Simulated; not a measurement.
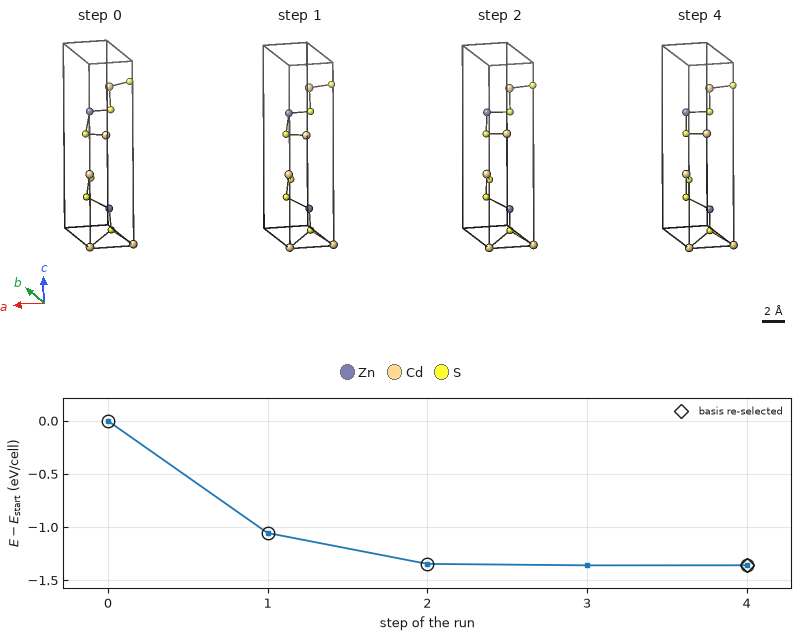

Frames of a relaxation of a crystal of ZnCd₂S₃ (a generated structure, set up in P1) (coarse preliminary run), marked on the history of the run. Style: ball-and-stick. Shown: the cell of the calculation, reduced to other axes, from a free direction. Lengths and directions refer to the drawn axes.

Computed with DFT PBE, scalar-relativistic, plane waves, PAW. (plane-wave cutoff 420 eV; k-point mesh 6 × 6 × 1; occupations gaussian; smearing width 0.1 eV; no spin polarisation; cell and atoms relaxed; force threshold 0.025 eV/Å; at most 60 steps)

> Describe the path.

An S atom moves most relative to the cell: 0.35 Å roughly along [−3 −3 −1]. By element the largest moves are S 0.35 Å, Zn 0.34 Å, Cd 0.33 Å. The volume changes by −0.7 %, with a 3.968 → 4.068 Å (+2.5 %), b 4.092 → 4.069 Å (−0.6 %), c 20.230 → 20.099 Å (−0.6 %), α 89.5° → 90.0°, β 89.6° → 90.0°, γ 62.1° → 60.0°. Among the contacts that change: Cd–S 2.849 → 2.533 Å, S–Zn 2.625 → 2.349 Å, S–Zn 2.696 → 2.448 Å, Cd–S 2.307 → 2.537 Å. Among the angles between lasting bonds that change: Cd–S–Cd 127.8° → 112.7°, S–Cd–S 97.1° → 111.4°, S–Zn–S 119.1° → 106.6°. The space group, which depends on the tolerance, stays P1 (No. 1). The energy falls by 1.358 eV per cell of the calculation in 3 accepted moves (4 points after the start). Largest force component: 2 eV/Å at the start, 0.01 eV/Å at the end. The pressure goes from 1.65 to 0.01 GPa. At 1 point the geometry stayed and the basis and grid were re-selected for the new cell (energy shift of 0.6 meV per cell of the calculation at most each time). The run took 62 s on 4 threads of Arm Neoverse V2, on a shared host, peak memory 1 GiB. Energy changes below include the shifts from bases selected anew. From step 0 to 1: an S atom moves most (0.19 Å), volume −1.6 %, energy −1.054 eV per cell of the calculation. From step 1 to 2: a Cd atom moves most (0.20 Å), volume +0.9 %, energy −0.291 eV per cell of the calculation. From step 2 to 4: a Zn atom moves most (0.07 Å), energy −13.2 meV per cell of the calculation.
